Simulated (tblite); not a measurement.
Geometry relaxation of C3H12FPSi2 (part 1 of 2)

C3H12FPSi2, computed with GFN2-xTB geometry optimisation, gas phase (tblite 0.8.0).

It belongs to a series of runs on one base structure; here: H on Si replaced by iPr.

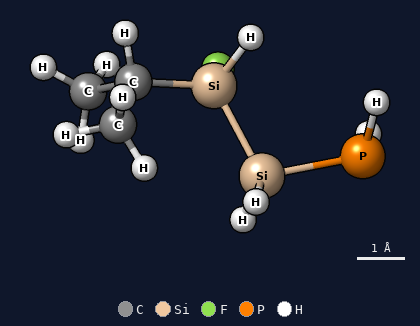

*The structure as given in the input (ball-and-stick view, seen at a tilt).*

Input file
```
{"job": {"kind": "relax", "xc": "GFN2-xTB", "basis": "xTB"}, "charge": 0, "multiplicity": 1}
C     -1.736900    -0.659900     0.945400
C     -1.278800     0.557300     0.199000
C     -1.984300     0.646700    -1.125000
Si     0.538500     0.716800    -0.019700
F      0.904700     1.543700    -1.429100
Si     1.673000    -1.180900    -0.041000
P      3.805700    -0.605600     0.245300
H     -1.883400    -0.370300     2.022600
H     -1.102100    -1.544900     0.858500
H     -2.779700    -0.887700     0.575500
H     -1.623700     1.444800     0.784200
H     -1.482800     1.457400    -1.688900
H     -1.983300    -0.292800    -1.680200
H     -3.024500     1.027200    -0.943400
H      1.066700     1.538700     1.092300
H      1.577200    -1.798400    -1.367700
H      1.339500    -2.106100     1.037500
H      3.817000     0.275300     1.407800
H      4.147500     0.248000    -0.880600
```

The first line tells a small driver script what to run in tblite; the rest is the geometry in Å.

Command:
```bash
OMP_NUM_THREADS=1 python <driver script> task.json out
```

Log
```
step      E/eV     max force
  0    -633.01030    2.184
  1    -633.29002    1.196
  2    -633.45308    0.980
  3    -633.59813    1.167
  4    -633.76432    0.959
  5    -633.81279    0.457
  6    -633.83252    0.273
  7    -633.84727    0.321
  8    -633.86028    0.334
  9    -633.87359    0.312
 10    -633.88356    0.210
 11    -633.89124    0.177
 12    -633.89786    0.175
 13    -633.90362    0.163
 14    -633.90823    0.162
 15    -633.91242    0.170
 16    -633.91603    0.153
 17    -633.91905    0.161
 18    -633.92205    0.144
 19    -633.92556    0.190
 20    -633.93000    0.226
 21    -633.93507    0.196
 22    -633.93988    0.148
 23    -633.94496    0.189
 24    -633.95226    0.295
 25    -633.96173    0.349
 26    -633.97185    0.280
 27    -633.98131    0.245
 28    -633.98967    0.201
 29    -633.99788    0.201
 30    -634.00460    0.179
 31    -634.00083    0.422
 32    -634.00926    0.084
 33    -634.01019    0.073
 34    -634.01305    0.127
 35    -634.01438    0.124
 36    -634.01624    0.059
 37    -634.01681    0.063
 38    -634.01730    0.056
 39    -634.01790    0.059
 40    -634.01855    0.058
 41    -634.01905    0.049
 42    -634.01945    0.047
 43    -634.01989    0.048
 44    -634.02038    0.053
 45    -634.02086    0.054
 46    -634.02126    0.044
 47    -634.02164    0.048
 48    -634.02205    0.047
 49    -634.02247    0.056
 50    -634.02289    0.046
 51    -634.02334    0.056
 52    -634.02392    0.080
 53    -634.02467    0.083
 54    -634.02543    0.069
 55    -634.02599    0.053
 56    -634.02638    0.048
 57    -634.02678    0.054
 58    -634.02735    0.066
 59    -634.02803    0.069
 60    -634.02866    0.056
 61    -634.02916    0.053
 62    -634.02960    0.052
 63    -634.03007    0.069
 64    -634.03050    0.054
 65    -634.03081    0.038
 66    -634.03106    0.038
 67    -634.03136    0.051
 68    -634.03179    0.070
 69    -634.03231    0.065
 70    -634.03279    0.049
 71    -634.03318    0.047
 72    -634.03357    0.052
 73    -634.03404    0.060
 74    -634.03460    0.063
 75    -634.03516    0.055
 76    -634.03565    0.043
 77    -634.03609    0.044
 78    -634.03656    0.046
 79    -634.03715    0.058
 80    -634.03799    0.076
 81    -634.03919    0.104
 82    -634.04057    0.102
 83    -634.04167    0.065
 84    -634.04237    0.054
 85    -634.04288    0.048
 86    -634.04327    0.080
 87    -634.04381    0.072
 88    -634.04439    0.068
 89    -634.04492    0.088
 90    -634.04533    0.053
 91    -634.04570    0.051
 92    -634.04642    0.048
 93    -634.04690    0.051
 94    -634.04767    0.054
 95    -634.04832    0.049
 96    -634.04885    0.046
 97    -634.04920    0.037
 98    -634.04941    0.027
 99    -634.04955    0.023
100    -634.04970    0.027
101    -634.04991    0.039
102    -634.05022    0.052
103    -634.05058    0.060
104    -634.05092    0.056
105    -634.05117    0.033
106    -634.05139    0.036
107    -634.05168    0.052
108    -634.05200    0.053
109    -634.05225    0.036
110    -634.05241    0.028
111    -634.05257    0.038
112    -634.05275    0.044
113    -634.05295    0.043
114    -634.05315    0.033
115    -634.05334    0.032
116    -634.05358    0.047
117    -634.05392    0.059
118    -634.05436    0.052
119    -634.05486    0.056
120    -634.05536    0.057
121    -634.05585    0.054
122    -634.05631    0.052
123    -634.05664    0.038
124    -634.05690    0.036
125    -634.05707    0.025
126    -634.05721    0.029
127    -634.05733    0.030
128    -634.05745    0.020
129    -634.05755    0.025
130    -634.05765    0.023
131    -634.05772    0.024
132    -634.05779    0.016
133    -634.05784    0.014
134    -634.05788    0.016
135    -634.05791    0.016
136    -634.05794    0.012
137    -634.05796    0.012
138    -634.05797    0.008
```

Trajectory as extended XYZ (Å, eV, eV/Å), 25 of the 139 frames kept, from step=0 to step=138
```
19
Properties=species:S:1:pos:R:3:forces:R:3 step=0 energy=-633.01030
C    -1.7369   -0.6599    0.9454   -1.7830  -0.1720   1.2490
C    -1.2788    0.5573    0.1990   -1.0170   0.9300   0.4830
C    -1.9843    0.6467   -1.1250   -0.7630   1.4360  -0.6420
Si    0.5385    0.7168   -0.0197    1.0820   1.7380  -0.3840
F     0.9047    1.5437   -1.4291   -0.3210  -0.4540   1.1290
Si    1.6730   -1.1809   -0.0410    0.8120  -0.6560  -0.4150
P     3.8057   -0.6056    0.2453    1.2250  -0.2050   0.2010
H    -1.8834   -0.3703    2.0226    0.4000  -0.6920  -0.8080
H    -1.1021   -1.5449    0.8585   -0.2290   0.2700  -0.0050
H    -2.7797   -0.8877    0.5755    1.0440  -0.1630   0.4250
H    -1.6237    1.4448    0.7842    0.1920  -0.4170  -0.3160
H    -1.4828    1.4574   -1.6889   -0.4320  -0.6160  -0.2020
H    -1.9833   -0.2928   -1.6802   -0.0280   0.3210   0.0800
H    -3.0245    1.0272   -0.9434    0.6480  -0.7120  -0.4160
H     1.0667    1.5387    1.0923   -0.0740   0.2210  -0.3100
H     1.5772   -1.7984   -1.3677    0.1390  -0.2740   0.0830
H     1.3395   -2.1061    1.0375    0.1070  -0.1430   0.0050
H     3.8170    0.2753    1.4078   -0.3080  -0.2320  -1.3240
H     4.1475    0.2480   -0.8806   -0.6960  -0.1810   1.1670
19
Properties=species:S:1:pos:R:3:forces:R:3 step=6 energy=-633.83252
C    -1.7944   -0.6360    0.9758   -0.0030  -0.1060   0.0360
C    -1.3172    0.6073    0.2131   -0.0920   0.0720   0.0380
C    -2.0100    0.7082   -1.1450   -0.0650  -0.0640  -0.0950
Si    0.5796    0.7599    0.0298    0.0430  -0.0690   0.0860
F     0.8815    1.5599   -1.3575   -0.0510   0.0090   0.2680
Si    1.7908   -1.1974   -0.0658    0.0690  -0.0080  -0.0090
P     3.9796   -0.7301    0.2687   -0.1700   0.0430  -0.0630
H    -1.8542   -0.4464    2.0467   -0.0400   0.0570  -0.0780
H    -1.1393   -1.4930    0.8504    0.1550  -0.0230  -0.1680
H    -2.7757   -0.9466    0.6168   -0.0350   0.1550   0.1380
H    -1.6435    1.4734    0.7951   -0.0530   0.1010  -0.0050
H    -1.5273    1.4480   -1.7803   -0.1560   0.0630   0.0660
H    -1.9828   -0.2398   -1.6713    0.1080  -0.1550  -0.0320
H    -3.0582    0.9735   -1.0121    0.0270   0.0670  -0.0560
H     1.0831    1.6448    1.0851   -0.0150   0.1790  -0.0990
H     1.6137   -1.8677   -1.3679    0.1580  -0.0750   0.1490
H     1.3757   -2.1194    1.0118    0.1490   0.0140  -0.1480
H     3.7560    0.2642    1.2110   -0.0460  -0.1530   0.1190
H     4.0329    0.2463   -0.7116    0.0190  -0.1070  -0.1460
19
Properties=species:S:1:pos:R:3:forces:R:3 step=12 energy=-633.89786
C    -1.7949   -0.6324    0.9741    0.0010   0.0730  -0.0220
C    -1.3411    0.6212    0.2167    0.0830   0.0580   0.0000
C    -2.0192    0.6980   -1.1540    0.0320   0.0020   0.0250
Si    0.5678    0.7589    0.0827   -0.0690  -0.0840  -0.0520
F     0.8665    1.5794   -1.2821    0.0160   0.1090  -0.1360
Si    1.8079   -1.1898   -0.0728   -0.0710  -0.0190   0.0690
P     3.9816   -0.7432    0.2544   -0.0460  -0.1150  -0.0430
H    -1.8414   -0.4482    2.0419    0.1340   0.0090   0.1090
H    -1.1252   -1.4727    0.7992   -0.0710  -0.0200  -0.0390
H    -2.7921   -0.9204    0.6582   -0.1180  -0.0280  -0.0460
H    -1.6704    1.4961    0.7852   -0.1020   0.0180   0.0020
H    -1.5706    1.4619   -1.7803    0.1040   0.0340  -0.0220
H    -1.9515   -0.2558   -1.6706    0.0280  -0.0100  -0.0240
H    -3.0675    0.9627   -1.0418   -0.1100  -0.1240   0.0350
H     1.0789    1.7180    1.0572    0.0020   0.0940   0.1460
H     1.6762   -1.9140   -1.3410    0.0560  -0.0140  -0.0470
H     1.4295   -2.1385    0.9820    0.0460  -0.0530   0.0420
H     3.7323    0.2126    1.2219    0.0350   0.0180   0.0740
H     4.0233    0.2154   -0.7380    0.0510   0.0510  -0.0710
19
Properties=species:S:1:pos:R:3:forces:R:3 step=17 energy=-633.91905
C    -1.8035   -0.6188    0.9753    0.0350   0.0000  -0.0140
C    -1.3506    0.6375    0.2191   -0.0210  -0.0200   0.0010
C    -2.0195    0.6965   -1.1578    0.0220  -0.0410   0.0160
Si    0.5625    0.7755    0.0891   -0.0280   0.0790   0.0140
F     0.8615    1.6084   -1.2760   -0.0040  -0.0130   0.0160
Si    1.7925   -1.1964   -0.0664   -0.0230   0.0380  -0.0130
P     3.9684   -0.7572    0.2381    0.0290   0.0180   0.0020
H    -1.7948   -0.4497    2.0513    0.0050  -0.0220  -0.0680
H    -1.1497   -1.4648    0.7653   -0.0450  -0.0160  -0.0390
H    -2.8125   -0.9037    0.6739    0.0320   0.1050   0.1180
H    -1.7081    1.5090    0.7788    0.0100  -0.0070  -0.0140
H    -1.5679    1.4686   -1.7777   -0.0960  -0.0190   0.0290
H    -1.9261   -0.2571   -1.6736    0.0680   0.0100  -0.0120
H    -3.0825    0.9160   -1.0462    0.0730  -0.0160  -0.0460
H     1.0656    1.7524    1.0722   -0.0580  -0.1040  -0.0280
H     1.7166   -1.9313   -1.3387   -0.0330   0.0410   0.0150
H     1.4622   -2.1659    0.9884   -0.0170   0.0110   0.0130
H     3.7410    0.1832    1.2357    0.0650  -0.0280  -0.0910
H     4.0354    0.2071   -0.7582   -0.0140  -0.0170   0.1010
19
Properties=species:S:1:pos:R:3:forces:R:3 step=23 energy=-633.94496
C    -1.7988   -0.6005    0.9740   -0.1080  -0.0440   0.0880
C    -1.3624    0.6532    0.2185   -0.0780  -0.0360  -0.0330
C    -2.0074    0.6711   -1.1638   -0.0680   0.0540  -0.1210
Si    0.5372    0.8047    0.0888    0.1790  -0.0560   0.0260
F     0.8519    1.6466   -1.2676   -0.0230  -0.0380   0.0800
Si    1.7645   -1.1783   -0.0526    0.1550  -0.0390  -0.0340
P     3.9623   -0.7982    0.2145   -0.0080   0.0930   0.0200
H    -1.7060   -0.4638    2.0479    0.1340  -0.0160   0.0440
H    -1.2132   -1.4730    0.6840   -0.0570   0.0330  -0.0210
H    -2.8465   -0.8123    0.7674   -0.0310  -0.0110  -0.0010
H    -1.7538    1.5202    0.7623    0.0620   0.0010  -0.0050
H    -1.6119    1.4816   -1.7675    0.0490   0.0420  -0.0610
H    -1.8362   -0.2656   -1.6890    0.0310  -0.0100   0.0010
H    -3.0806    0.8289   -1.0779   -0.0620  -0.0980   0.0020
H     1.0178    1.7481    1.1037    0.0240   0.0110   0.0160
H     1.7365   -1.9182   -1.3279   -0.1270   0.0660   0.0370
H     1.4887   -2.1789    0.9970   -0.0900   0.1200  -0.0520
H     3.8025    0.1415    1.2164    0.0240  -0.0400   0.0880
H     4.0454    0.2022   -0.7358   -0.0070  -0.0350  -0.0740
19
Properties=species:S:1:pos:R:3:forces:R:3 step=29 energy=-633.99788
C    -1.8195   -0.5791    0.9902    0.0450   0.0180  -0.0860
C    -1.3816    0.6533    0.1988    0.0910   0.0450   0.0080
C    -2.0004    0.6385   -1.2012    0.0790  -0.0670   0.0870
Si    0.5343    0.8080    0.1138   -0.1580  -0.1230  -0.0150
F     0.8348    1.6777   -1.2232    0.0440   0.0440  -0.0040
Si    1.7943   -1.1446   -0.0447   -0.1230   0.0630   0.0630
P     3.9938   -0.8209    0.1949    0.0860  -0.1500  -0.0210
H    -1.5174   -0.5007    2.0363   -0.0760  -0.0160  -0.1440
H    -1.3621   -1.4744    0.5674   -0.1010  -0.0140   0.0550
H    -2.9050   -0.6833    0.9356    0.1130  -0.0380   0.1130
H    -1.7688    1.5315    0.7267   -0.0140   0.0360  -0.0420
H    -1.6737    1.5031   -1.7775   -0.0540  -0.0760   0.0410
H    -1.6927   -0.2654   -1.7247   -0.0530   0.0350  -0.0660
H    -3.0901    0.6515   -1.1417    0.0930  -0.0080  -0.0120
H     0.9656    1.7252    1.1633    0.0750   0.1180   0.0980
H     1.6636   -1.8558   -1.3192   -0.0110  -0.0300  -0.0950
H     1.4495   -2.1218    0.9966   -0.0270   0.0100   0.0380
H     3.9110    0.0769    1.2396   -0.0500   0.0470   0.0710
H     4.0544    0.1894   -0.7385    0.0410   0.1050  -0.0890
19
Properties=species:S:1:pos:R:3:forces:R:3 step=34 energy=-634.01305
C    -1.8229   -0.5665    0.9886   -0.0080  -0.0220   0.0290
C    -1.3875    0.6591    0.1913    0.0110  -0.0180  -0.0060
C    -1.9875    0.6132   -1.2125   -0.0060   0.0010  -0.0150
Si    0.5212    0.8161    0.1313    0.0550   0.1020   0.0510
F     0.8342    1.7029   -1.1942    0.0290   0.0150   0.0320
Si    1.7861   -1.1271   -0.0374    0.0280  -0.0240  -0.0310
P     4.0060   -0.8420    0.1768   -0.0790   0.0670  -0.0320
H    -1.4392   -0.5227    2.0063   -0.0090  -0.0280  -0.0210
H    -1.4515   -1.4760    0.5173   -0.0280   0.0010   0.0440
H    -2.9102   -0.6252    1.0362    0.0280  -0.0080   0.0050
H    -1.7876    1.5445    0.6990   -0.0110  -0.0110  -0.0360
H    -1.7126    1.5024   -1.7742    0.0030  -0.0210  -0.0230
H    -1.6297   -0.2620   -1.7520   -0.0060   0.0090  -0.0160
H    -3.0755    0.5627   -1.1683    0.0290  -0.0060   0.0260
H     0.9478    1.7344    1.1979    0.0010  -0.0150  -0.0350
H     1.6418   -1.8331   -1.3223   -0.0060   0.0200   0.0230
H     1.4358   -2.1018    1.0058   -0.0160   0.0100   0.0180
H     3.9509    0.0391    1.2492   -0.0410  -0.0430  -0.0720
H     4.0706    0.1914   -0.7464    0.0250  -0.0290   0.0590
19
Properties=species:S:1:pos:R:3:forces:R:3 step=40 energy=-634.01855
C    -1.8243   -0.5658    0.9933    0.0220   0.0030  -0.0040
C    -1.3823    0.6537    0.1858   -0.0220  -0.0020  -0.0110
C    -1.9773    0.5992   -1.2205    0.0000  -0.0170  -0.0240
Si    0.5263    0.8342    0.1468   -0.0090  -0.0210  -0.0300
F     0.8507    1.7270   -1.1709    0.0130   0.0320   0.0090
Si    1.7764   -1.1175   -0.0383   -0.0410   0.0000  -0.0100
P     3.9924   -0.8498    0.1577    0.0400  -0.0390   0.0150
H    -1.4046   -0.5424    1.9962   -0.0060   0.0140   0.0240
H    -1.4946   -1.4839    0.5107    0.0100  -0.0100  -0.0120
H    -2.9099   -0.6000    1.0793    0.0210   0.0160  -0.0130
H    -1.7973    1.5427    0.6738    0.0100  -0.0010   0.0300
H    -1.7265    1.4947   -1.7832    0.0200   0.0090   0.0130
H    -1.6041   -0.2615   -1.7711    0.0130  -0.0410   0.0100
H    -3.0626    0.5243   -1.1688   -0.0080  -0.0080  -0.0030
H     0.9480    1.7471    1.2129    0.0040   0.0270   0.0310
H     1.6255   -1.8193   -1.3220   -0.0280  -0.0060  -0.0030
H     1.4239   -2.0844    1.0138    0.0040   0.0180  -0.0130
H     3.9445    0.0146    1.2369   -0.0260   0.0000   0.0220
H     4.0861    0.1964   -0.7400   -0.0170   0.0250  -0.0310
19
Properties=species:S:1:pos:R:3:forces:R:3 step=46 energy=-634.02126
C    -1.8150   -0.5691    0.9944   -0.0110   0.0050   0.0020
C    -1.3758    0.6490    0.1829    0.0220  -0.0040   0.0190
C    -1.9722    0.5895   -1.2238    0.0160   0.0040   0.0330
Si    0.5316    0.8446    0.1462    0.0180  -0.0160  -0.0050
F     0.8691    1.7518   -1.1589   -0.0150   0.0180   0.0070
Si    1.7686   -1.1137   -0.0486    0.0060   0.0090  -0.0010
P     3.9889   -0.8506    0.1528   -0.0420  -0.0070  -0.0060
H    -1.4083   -0.5394    2.0034    0.0130   0.0140  -0.0210
H    -1.4875   -1.4935    0.5207    0.0270   0.0340  -0.0030
H    -2.9010   -0.5962    1.0700   -0.0110  -0.0180   0.0030
H    -1.7908    1.5352    0.6776   -0.0110  -0.0070  -0.0270
H    -1.7138    1.4848   -1.7845   -0.0020  -0.0290  -0.0130
H    -1.6047   -0.2781   -1.7703    0.0020   0.0190   0.0350
H    -3.0586    0.5218   -1.1686    0.0200  -0.0040  -0.0210
H     0.9519    1.7543    1.2191   -0.0170  -0.0100   0.0050
H     1.5979   -1.8202   -1.3268   -0.0120  -0.0070  -0.0060
H     1.4150   -2.0691    1.0127    0.0020   0.0000  -0.0080
H     3.9138    0.0075    1.2371    0.0080  -0.0010  -0.0020
H     4.0813    0.2007   -0.7428   -0.0130  -0.0010   0.0090
19
Properties=species:S:1:pos:R:3:forces:R:3 step=52 energy=-634.02392
C    -1.8082   -0.5643    0.9975    0.0280   0.0170  -0.0050
C    -1.3708    0.6510    0.1840   -0.0070   0.0340  -0.0180
C    -1.9585    0.5748   -1.2231    0.0010  -0.0040  -0.0280
Si    0.5361    0.8569    0.1479   -0.0460   0.0490   0.0430
F     0.8737    1.7956   -1.1350   -0.0190  -0.0130   0.0060
Si    1.7540   -1.1082   -0.0622    0.0220   0.0100   0.0030
P     3.9732   -0.8606    0.1415   -0.0110   0.0360  -0.0250
H    -1.3866   -0.5333    1.9992   -0.0040  -0.0180   0.0230
H    -1.4829   -1.4833    0.5137    0.0090  -0.0160   0.0240
H    -2.8937   -0.5890    1.0837    0.0140  -0.0250   0.0030
H    -1.7969    1.5359    0.6679    0.0000   0.0420   0.0040
H    -1.7059    1.4649   -1.7924    0.0190   0.0080  -0.0300
H    -1.5785   -0.2946   -1.7546    0.0270  -0.0240  -0.0200
H    -3.0439    0.4949   -1.1827   -0.0110   0.0030   0.0210
H     0.9376    1.7569    1.2377    0.0020  -0.0380  -0.0050
H     1.5637   -1.8224   -1.3326   -0.0040  -0.0020  -0.0180
H     1.4098   -2.0547    1.0074   -0.0290  -0.0250   0.0170
H     3.8994   -0.0137    1.2359    0.0090  -0.0150  -0.0130
H     4.0684    0.2025   -0.7412   -0.0010  -0.0180   0.0170
19
Properties=species:S:1:pos:R:3:forces:R:3 step=58 energy=-634.02735
C    -1.7901   -0.5546    1.0024   -0.0220  -0.0200   0.0240
C    -1.3680    0.6631    0.1819   -0.0300  -0.0220   0.0100
C    -1.9387    0.5575   -1.2306   -0.0060  -0.0070  -0.0110
Si    0.5317    0.8773    0.1585    0.0260  -0.0140  -0.0060
F     0.8692    1.8420   -1.1045   -0.0030  -0.0100   0.0050
Si    1.7306   -1.0990   -0.0754   -0.0560  -0.0350  -0.0020
P     3.9477   -0.8670    0.1199    0.0540  -0.0240   0.0060
H    -1.3683   -0.5264    2.0051    0.0010   0.0380  -0.0090
H    -1.4587   -1.4743    0.5223    0.0240   0.0210   0.0000
H    -2.8748   -0.5975    1.0936    0.0050   0.0120  -0.0080
H    -1.8055    1.5513    0.6515   -0.0170  -0.0140  -0.0060
H    -1.6845    1.4358   -1.8195   -0.0060  -0.0090   0.0150
H    -1.5434   -0.3208   -1.7381   -0.0150  -0.0040  -0.0080
H    -3.0242    0.4708   -1.1930    0.0120   0.0000  -0.0310
H     0.9280    1.7453    1.2698    0.0300   0.0180   0.0420
H     1.5181   -1.8197   -1.3431    0.0140   0.0390   0.0360
H     1.3864   -2.0433    1.0013   -0.0120   0.0120  -0.0290
H     3.8830   -0.0414    1.2299    0.0060  -0.0100  -0.0020
H     4.0516    0.2102   -0.7394   -0.0050   0.0280  -0.0270
19
Properties=species:S:1:pos:R:3:forces:R:3 step=63 energy=-634.03007
C    -1.7772   -0.5488    1.0102    0.0000   0.0290  -0.0200
C    -1.3685    0.6673    0.1808    0.0140   0.0060  -0.0160
C    -1.9246    0.5414   -1.2373    0.0070  -0.0110   0.0040
Si    0.5325    0.8917    0.1746   -0.0270  -0.0050   0.0130
F     0.8627    1.8702   -1.0787    0.0220   0.0080   0.0130
Si    1.7106   -1.0937   -0.0813    0.0510   0.0430   0.0190
P     3.9369   -0.8724    0.0985   -0.0380  -0.0020  -0.0170
H    -1.3616   -0.5014    2.0143   -0.0010   0.0160  -0.0020
H    -1.4223   -1.4619    0.5347   -0.0070  -0.0070   0.0360
H    -2.8605   -0.6071    1.0940   -0.0280  -0.0130  -0.0060
H    -1.8197    1.5557    0.6363   -0.0140  -0.0160   0.0010
H    -1.6650    1.4100   -1.8373    0.0140   0.0060   0.0180
H    -1.5263   -0.3448   -1.7281    0.0080  -0.0110  -0.0050
H    -3.0099    0.4562   -1.2158   -0.0120  -0.0050   0.0080
H     0.9352    1.7351    1.3067   -0.0040  -0.0040  -0.0230
H     1.4861   -1.8055   -1.3463    0.0020   0.0020  -0.0380
H     1.3553   -2.0371    0.9888    0.0000  -0.0210   0.0120
H     3.8723   -0.0671    1.2239    0.0240  -0.0040  -0.0100
H     4.0340    0.2213   -0.7456   -0.0120  -0.0130   0.0160
```

Cost: the GFN2-xTB geometry optimisation behind this (19 atoms in its input) needed 1.3 s of wall time on one thread of Intel Xeon Platinum 8488C, with a peak memory of 0.18 GiB. The host was shared with other jobs, which can slow a run.
